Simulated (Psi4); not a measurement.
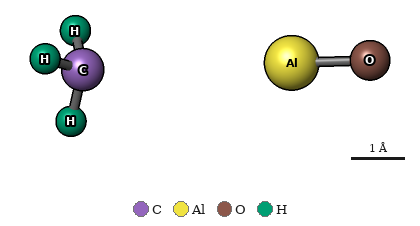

**Figure 1.** The structure (ball-and-stick view, seen at a tilt). Sticks mark near contacts. Bond lengths as drawn: Al–O 1.60 Å and C–H 1.09 Å.

# CH3AlO: single-point calculation

- system: CH3AlO
- method: BP86/def2-SVP, UKS (Psi4 1.11)

The run did not end well.

## The input (calc.inp)
```
memory 1.6 GB

molecule m {
  0 1
  C     -1.743568     2.105754    -1.332901
  Al     0.696700    -0.841400     0.532500
  O      1.611700    -1.946300     1.232100
  H     -1.265868     3.086654    -1.281401
  H     -2.714668     2.168454    -0.836701
  H     -1.908468     1.856954    -2.383601
  symmetry c1
}

set {
  basis              def2-SVP
  reference          uks
  guess_mix          true
  level_shift        0.3
  level_shift_cutoff 1e-09
  d_convergence      1e-06
  maxiter            150
}

set reference uhf
set stability_analysis follow
set max_attempts 5
energy("scf")
set reference uks
set stability_analysis none
set guess read
set guess_mix false

energy("bp86")
print_variables()
```

Hardware: 1 thread of Intel Xeon (Granite Rapids), 32 GiB of memory available, shared host.

Launched with:
```bash
psi4 -n 1 calc.inp calc.out
```

## Output
```
Psi4 1.11 release

   => Loading Basis Set <=

    Name: DEF2-SVP
    Role: ORBITAL
    Keyword: BASIS

         ---------------------------------------------------------
                                   SCF
                              UHF Reference
                        1 Threads,   1525 MiB Core
         ---------------------------------------------------------

  ==> Geometry <==

    Molecular point group: c1
    Full point group: C1

    Geometry (in Angstrom), charge = 0, multiplicity = 1:

       Center              X                  Y                   Z               Mass
    ------------   -----------------  -----------------  -----------------  -----------------
         C           -2.049070794157     2.474658020674    -1.566405816444    12.000000000000
         AL           0.391197205843    -0.472495979326     0.298995183556    26.981538530000
         O            1.306197205843    -1.577395979326     0.998595183556    15.994914619570
         H           -1.571370794157     3.455558020674    -1.514905816444     1.007825032230
         H           -3.020170794157     2.537358020674    -1.070205816444     1.007825032230
         H           -2.213970794157     2.225858020674    -2.617105816444     1.007825032230

  Running in c1 symmetry.

  Rotational constants: A =      5.32716  B =      0.05660  C =      0.05660 [cm^-1]
  Rotational constants: A = 159704.10054  B =   1696.79605  C =   1696.79581 [MHz]
  Nuclear repulsion =   64.487450101334758

  Charge       = 0
  Multiplicity = 1
  Electrons    = 30
  Nalpha       = 15
  Nbeta        = 15

  ==> Algorithm <==

  SCF Algorithm Type is DF.
  DIIS enabled.
  MOM disabled.
  Fractional occupation disabled.
  Guess Type is SAD.
  Energy threshold   = 1.00e-06
  Density threshold  = 1.00e-06
  Integral threshold = 1.00e-12

  ==> Primary Basis <==

  Basis Set: DEF2-SVP
    Blend: DEF2-SVP
    Number of shells: 29
    Number of basis functions: 61
    Number of Cartesian functions: 64
    Spherical Harmonics?: true
    Max angular momentum: 2

   => Loading Basis Set <=

    Name: (DEF2-SVP AUX)
    Role: JKFIT
    Keyword: DF_BASIS_SCF

  ==> Integral Setup <==

  DFHelper Memory: AOs need 0.009 GiB; user supplied 1.118 GiB.
  SCF_SUBTYPE=INCORE selected. In-core MEM_DF algorithm will be used.
  Using in-core AOs.

  ==> MemDFJK: Density-Fitted J/K Matrices <==

    J tasked:                   Yes
    K tasked:                   Yes
    wK tasked:                   No
    Memory [MiB]:              1144
    Algorithm:                 Core
    Schwarz Cutoff:           1E-12
    Mask sparsity (%):      15.5872
    Fitting Condition:        1E-10

   => Auxiliary Basis Set <=

  Basis Set: (DEF2-SVP AUX)
    Blend: DEF2-UNIVERSAL-JKFIT
    Number of shells: 106
    Number of basis functions: 334
    Number of Cartesian functions: 397
    Spherical Harmonics?: true
    Max angular momentum: 4

  Minimum eigenvalue in the overlap matrix is 1.7820733478E-02.
  Reciprocal condition number of the overlap matrix is 3.9889291465E-03.
    Using symmetric orthogonalization.

  ==> Pre-Iterations <==

  SCF Guess: Superposition of Atomic Densities via on-the-fly atomic UHF (no occupation information).

   -------------------------
    Irrep   Nso     Nmo
   -------------------------
     A         61      61
   -------------------------
    Total      61      61
   -------------------------

  ==> Iterations <==

                           Total Energy        Delta E     RMS |[F,P]|

   @DF-UHF iter SAD:  -354.50240766721117   -3.54502e+02   0.00000e+00
  Mixing beta HOMO/LUMO orbitals (15,16)
   @DF-UHF iter   1:  -355.46451825172039   -9.62111e-01   1.36189e-02 DIIS/ADIIS/SHIFT
   @DF-UHF iter   2:  -355.90792198787989   -4.43404e-01   9.55504e-03 DIIS/ADIIS/SHIFT
   @DF-UHF iter   3:  -356.05776997813325   -1.49848e-01   4.38011e-03 DIIS/ADIIS/SHIFT
   @DF-UHF iter   4:  -356.09220307455075   -3.44331e-02   1.04197e-03 DIIS/ADIIS/SHIFT
   @DF-UHF iter   5:  -356.09779592008101   -5.59285e-03   5.53522e-04 DIIS/ADIIS/SHIFT
   @DF-UHF iter   6:  -356.10014121018526   -2.34529e-03   2.68257e-04 DIIS/ADIIS/SHIFT
   @DF-UHF iter   7:  -356.10082413004091   -6.82920e-04   1.45870e-04 DIIS/ADIIS/SHIFT
   @DF-UHF iter   8:  -356.10110231859318   -2.78189e-04   1.02396e-04 DIIS/ADIIS/SHIFT
   @DF-UHF iter   9:  -356.10128267564824   -1.80357e-04   8.89589e-05 DIIS/SHIFT
   @DF-UHF iter  10:  -356.10145487725617   -1.72202e-04   8.42677e-05 DIIS/SHIFT
[... 130 lines of further cycles ...]
   @DF-UHF iter 141:  -356.10389692728938   -3.84284e-04   3.70421e-04 DIIS/ADIIS/SHIFT
   @DF-UHF iter 142:  -356.10383400542798    6.29219e-05   4.59720e-04 DIIS/ADIIS/SHIFT
   @DF-UHF iter 143:  -356.10177784766233    2.05616e-03   5.33133e-04 DIIS/ADIIS/SHIFT
   @DF-UHF iter 144:  -356.09798261443723    3.79523e-03   8.17133e-04 DIIS/ADIIS/SHIFT
   @DF-UHF iter 145:  -356.09934799521648   -1.36538e-03   3.99863e-04 DIIS/ADIIS/SHIFT
   @DF-UHF iter 146:  -356.10216228645783   -2.81429e-03   6.60992e-04 DIIS/ADIIS/SHIFT
   @DF-UHF iter 147:  -356.10304458670214   -8.82300e-04   5.76417e-04 DIIS/ADIIS/SHIFT
   @DF-UHF iter 148:  -356.10432268781602   -1.27810e-03   4.50040e-04 DIIS/ADIIS/SHIFT
   @DF-UHF iter 149:  -356.10295361068495    1.36908e-03   4.67513e-04 DIIS/ADIIS/SHIFT
   @DF-UHF iter 150:  -356.10251198037338    4.41630e-04   3.34368e-04 DIIS/ADIIS/SHIFT

PsiException: Could not converge SCF iterations in 150 iterations.

  Failed to converge.

psi4.driver.p4util.exceptions.SCFConvergenceError: Could not converge SCF iterations in 150 iterations.

Printing out the relevant lines from the Psithon --> Python processed input file:
    core.set_global_option("D_CONVERGENCE", 1e-06)
    core.set_global_option("MAXITER", 150)
    core.set_global_option("REFERENCE", "uhf")
    core.set_global_option("STABILITY_ANALYSIS", "follow")
    core.set_global_option("MAX_ATTEMPTS", 5)
--> energy("scf")
    core.set_global_option("REFERENCE", "uks")
    core.set_global_option("STABILITY_ANALYSIS", "none")
    core.set_global_option("GUESS", "read")
    core.set_global_option("GUESS_MIX", "false")
    energy("bp86")

!-------------------------------------------------------!
!                                                       !
!  Could not converge SCF iterations in 150 iterations. !
!                                                       !
!-------------------------------------------------------!

    Psi4 run time: 0:00:01.75
```

## What the run reported

```csv
quantity,value
outcome,not converged
wall time,2.5 s
peak memory,0.19 GiB
```

## What went wrong

The run did not converge: “Could not converge SCF iterations in 150 iterations.” Its last values are not results. The record of the run, not the program, notes: occupations held by overlap or a lasting level shift; may not be the lowest state.
